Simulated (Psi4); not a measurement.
# Run report: AlSnSiH$_{7}$, single-point calculation

AlSnSiH$_{7}$, computed with M06-L/def2-SVP, RKS, core potentials def2 (Psi4 1.11).

The geometry comes from this level: PBE0-D4/def2-TZVP.

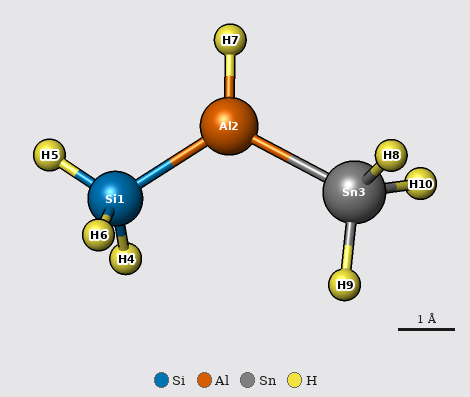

Figure 1. The structure as given in the input (ball-and-stick view, seen at a tilt; atoms are numbered from 1 in the order of the input). Sticks mark near contacts. Bond lengths as drawn: Al–H 1.59 Å, Al–Si 2.46 Å, Al–Sn 2.66 Å, H–Si 1.49 Å and H–Sn 1.71 Å.

### The input (job.py)
```python
import psi4

psi4.set_memory(1600000000)
psi4.set_num_threads(1)
psi4.set_output_file('psi4.out', False)

molecule = psi4.geometry("""
0 1
Si    -3.26469085     1.92166250    -1.86591558
Al     1.19222821     0.69182873    -1.45849062
Sn     2.65279753    -2.16127977     2.41809355
H     -4.88399717    -0.38304749    -1.99555079
H     -3.82820718     3.50071765    -4.12678391
H     -4.07141494     3.36390147     0.41857434
H      3.25637606     1.55807919    -3.46405696
H      4.92840573    -0.70732449     4.20388474
H      0.24264083    -2.91301282     4.44047845
H      3.93327596    -4.96808998     1.43581391
units au
symmetry c1
""")

psi4.set_options({
    'puream': True,
    'scf_type': 'df',
    'dft_radial_points': 99,
    'dft_spherical_points': 590,
    'df_basis_scf': 'def2-universal-jkfit',
})

result = psi4.energy("m06-l/def2-SVP")
print('E =', round(result, 9))
```

Launched with:
```bash
python job.py
```

### The program's output
```
Psi4 1.11 release

   => Loading Basis Set <=

    Name: DEF2-SVP
    Role: ORBITAL
    Keyword: BASIS

    !!!  WARNING: ECP capability is in beta. Please check occupations closely.  !!!

         ---------------------------------------------------------
                                   SCF
                              RKS Reference
                        1 Threads,   1525 MiB Core
         ---------------------------------------------------------

  ==> Geometry <==

    Molecular point group: c1
    Full point group: C1

    Geometry (in Bohr), charge = 0, multiplicity = 1:

       Center              X                  Y                   Z               Mass
    ------------   -----------------  -----------------  -----------------  -----------------
         SI          -4.685582704121     2.951077360699    -2.961475876325    27.976926534650
         AL          -0.228663644121     1.721243590699    -2.554050916325    26.981538530000
         SN           1.231905675879    -1.131864909301     1.322533253675   119.902201630000
         H           -6.304889024121     0.646367370699    -3.091111086325     1.007825032230
         H           -5.249099034121     4.530132510699    -5.222344206325     1.007825032230
         H           -5.492306794121     4.393316330699    -0.676985956325     1.007825032230
         H            1.835484205879     2.587494050699    -4.559617256325     1.007825032230
         H            3.507513875879     0.322090370699     3.108324443675     1.007825032230
         H           -1.178251024121    -1.883597959301     3.344918153675     1.007825032230
         H            2.512384105879    -3.938675119301     0.340253613675     1.007825032230

  Running in c1 symmetry.

  Rotational constants: A =      0.31170  B =      0.03003  C =      0.02800 [cm^-1]
  Rotational constants: A =   9344.60669  B =    900.26776  C =    839.37601 [MHz]
  Nuclear repulsion =  203.629633234878895

  Charge       = 0
  Multiplicity = 1
  Electrons    = 56
  Nalpha       = 28
  Nbeta        = 28

  ==> Algorithm <==

  SCF Algorithm Type is DF.
  DIIS enabled.
  MOM disabled.
  Fractional occupation disabled.
  Guess Type is SAD.
  Energy threshold   = 1.00e-06
  Density threshold  = 1.00e-06
  Integral threshold = 1.00e-12

  ==> Primary Basis <==

  Basis Set: DEF2-SVP
    Blend: DEF2-SVP
    Number of shells: 47
    Number of basis functions: 97
    Number of Cartesian functions: 101
    Spherical Harmonics?: true
    Max angular momentum: 2

  Core potential: DEF2-SVP
    Number of shells: 4
    Number of ECP primitives: 18
    Number of ECP core electrons: 28
    Max angular momentum: 3

  ==> DFT Potential <==

   => LibXC <=

    Version 7.1.2

   => Composite Functional: M06-L <=

    M06-L Meta-GGA XC Functional

    Deriv               =              1
    GGA                 =           TRUE
    Meta                =           TRUE

    Exchange Hybrid     =          FALSE
    MP2 Hybrid          =          FALSE

   => Exchange Functionals <=

    1.0000   XC_MGGA_X_M06_L

   => Correlation Functionals <=

    1.0000   XC_MGGA_C_M06_L

   => LibXC Density Thresholds  <==

    XC_MGGA_C_M06_L:  1.00E-12
    XC_MGGA_X_M06_L:  1.00E-15

   => Molecular Quadrature <=

    Radial Scheme          =       TREUTLER
    Pruning Scheme         =           NONE
    Nuclear Scheme         =       TREUTLER

    Blocking Scheme        =         OCTREE
    BS radius alpha        =              1
    Pruning alpha          =              1
    Radial Points          =             99
    Spherical Points       =            590
    Total Points           =         553673
    Total Blocks           =           3958
    Max Points             =            256
    Max Functions          =             95
    Weights Tolerance      =       1.00E-15

   => Loading Basis Set <=

    Name: DEF2-UNIVERSAL-JKFIT
    Role: JKFIT
    Keyword: DF_BASIS_SCF

  ==> Integral Setup <==

  DFHelper Memory: AOs need 0.044 GiB; user supplied 0.044 GiB.
  SCF_SUBTYPE=INCORE selected. In-core MEM_DF algorithm will be used.
  Using in-core AOs.

  ==> MemDFJK: Density-Fitted J/K Matrices <==

    J tasked:                   Yes
    K tasked:                    No
    wK tasked:                   No
    Memory [MiB]:                44
    Algorithm:                 Core
    Schwarz Cutoff:           1E-12
    Mask sparsity (%):       7.5672
    Fitting Condition:        1E-10

   => Auxiliary Basis Set <=

  Basis Set: DEF2-UNIVERSAL-JKFIT
    Blend: DEF2-UNIVERSAL-JKFIT
    Number of shells: 164
    Number of basis functions: 600
    Number of Cartesian functions: 759
    Spherical Harmonics?: true
    Max angular momentum: 5

  Cached 33.4% of DFT collocation blocks in 0.856 [GiB].

  Minimum eigenvalue in the overlap matrix is 7.2801109497E-03.
  Reciprocal condition number of the overlap matrix is 1.6352420913E-03.
    Using symmetric orthogonalization.

  ==> Pre-Iterations <==

  SCF Guess: Superposition of Atomic Densities via on-the-fly atomic UHF (no occupation information).

   -------------------------
    Irrep   Nso     Nmo
   -------------------------
     A         97      97
   -------------------------
    Total      97      97
   -------------------------

  ==> Iterations <==

                           Total Energy        Delta E     RMS |[F,P]|

   @DF-RKS iter SAD:  -748.78653384816164   -7.48787e+02   0.00000e+00
   @DF-RKS iter   1:  -750.26516533506776   -1.47863e+00   3.83214e-03 ADIIS/DIIS
   @DF-RKS iter   2:  -750.30692785917540   -4.17625e-02   3.52659e-03 ADIIS/DIIS
   @DF-RKS iter   3:  -750.36615584979484   -5.92280e-02   3.11549e-04 ADIIS/DIIS
   @DF-RKS iter   4:  -750.36668315740098   -5.27308e-04   1.31959e-04 ADIIS/DIIS
   @DF-RKS iter   5:  -750.36681297915300   -1.29822e-04   3.87885e-05 DIIS
   @DF-RKS iter   6:  -750.36682561379246   -1.26346e-05   7.64089e-06 DIIS
   @DF-RKS iter   7:  -750.36682616620010   -5.52408e-07   1.18439e-06 DIIS
   @DF-RKS iter   8:  -750.36682617978977   -1.35897e-08   4.90239e-07 DIIS
  Energy and wave function converged.

  ==> Post-Iterations <==

   Electrons on quadrature grid:
      Ntotal   =   56.0000014253 ; deviation = 1.425e-06

    Orbital Energies [Eh]
    ---------------------

    Doubly Occupied:

       1A    -65.795604     2A    -55.762147     3A     -5.238405
       4A     -5.007803     5A     -4.119835     6A     -3.548783
       7A     -3.548604     8A     -3.548099     9A     -3.359921
      10A     -3.359788    11A     -3.359471    12A     -2.633641
      13A     -2.624745    14A     -2.623193    15A     -0.963154
      16A     -0.962785    17A     -0.960314    18A     -0.959635
      19A     -0.959631    20A     -0.505394    21A     -0.471619
      22A     -0.368581    23A     -0.325101    24A     -0.324332
      25A     -0.293453    26A     -0.293025    27A     -0.264199
      28A     -0.233014

    Virtual:

      29A     -0.105197    30A     -0.022574    31A     -0.004600
      32A      0.006498    33A      0.015741    34A      0.046246
      35A      0.062203    36A      0.067082    37A      0.081282
      38A      0.120871    39A      0.134026    40A      0.191697
      41A      0.225556    42A      0.233283    43A      0.236786
      44A      0.256067    45A      0.273823    46A      0.303114
      47A      0.310924    48A      0.321192    49A      0.330969
      50A      0.344457    51A      0.356126    52A      0.378847
      53A      0.435410    54A      0.451619    55A      0.454714
      56A      0.471354    57A      0.485396    58A      0.493797
      59A      0.521960    60A      0.540414    61A      0.558430
      62A      0.580858    63A      0.591176    64A      0.595686
      65A      0.625113    66A      0.801337    67A      0.805036
      68A      0.820617    69A      0.879430    70A      0.917259
      71A      0.919035    72A      0.942236    73A      1.408386
      74A      1.433381    75A      1.514515    76A      1.515739
      77A      1.526856    78A      1.538590    79A      1.616072
      80A      1.648526    81A      1.672246    82A      1.716366
      83A      1.719918    84A      1.723661    85A      1.774364
      86A      1.783119    87A      1.847650    88A      1.985052
      89A      1.988271    90A      2.051288    91A      2.122471
      92A      2.264238    93A      2.273897    94A     14.879739
      95A     14.888777    96A     14.894446    97A     51.966385

    Final Occupation by Irrep:
              A
    DOCC [    28 ]
    NA   [    28 ]
    NB   [    28 ]

  @DF-RKS Final Energy:  -750.36682617978977

   => Energetics <=

    Nuclear Repulsion Energy =            203.6296332348788951
    One-Electron Energy =               -1524.7340419316772113
    Two-Electron Energy =                 631.1005459218564511
    DFT Exchange-Correlation Energy =     -60.3629634048478891
    Empirical Dispersion Energy =           0.0000000000000000
    VV10 Nonlocal Energy =                  0.0000000000000000
    Total Energy =                       -750.3668261797897685

Computation Completed

Properties will be evaluated at   0.000000,   0.000000,   0.000000 [a0]

Properties computed using the SCF density matrix

 Multipole Moments:

 ------------------------------------------------------------------------------------
     Multipole            Electronic (a.u.)      Nuclear  (a.u.)        Total (a.u.)
 ------------------------------------------------------------------------------------

 L = 1.  Multiply by 2.5417464519 to convert [e a0] to [Debye]
 Dipole X            :         51.8899745          -51.8380241            0.0519504
 Dipole Y            :        -45.3370000           45.4473493            0.1103493
 Dipole Z            :         52.1394819          -52.3241549           -0.1846730
 Magnitude           :                                                    0.2213141

 ------------------------------------------------------------------------------------

	total time  =         30 seconds =       0.50 minutes
```

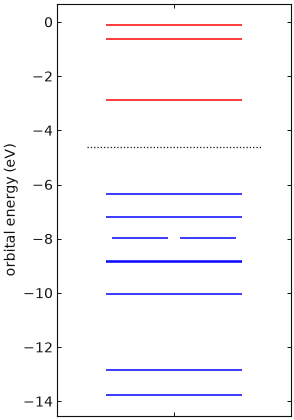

Figure 2. Orbital energies near the frontier; the dotted line parts filled from empty levels, and levels within 0.02 eV of each other stand side by side. Highest filled −6.34 eV, lowest empty −2.86 eV, 3.48 eV apart.

### Summary

- outcome: converged
- total energy: −750.366826 hartree
- basis functions: 97
- HOMO: −6.34 eV
- LUMO: −2.86 eV
- dipole moment: 0.56 D
- hardware: 1 thread of AMD EPYC (Zen 3), 24 GiB of memory available, shared host
- wall time: 32 s
- peak memory: 1.2 GiB
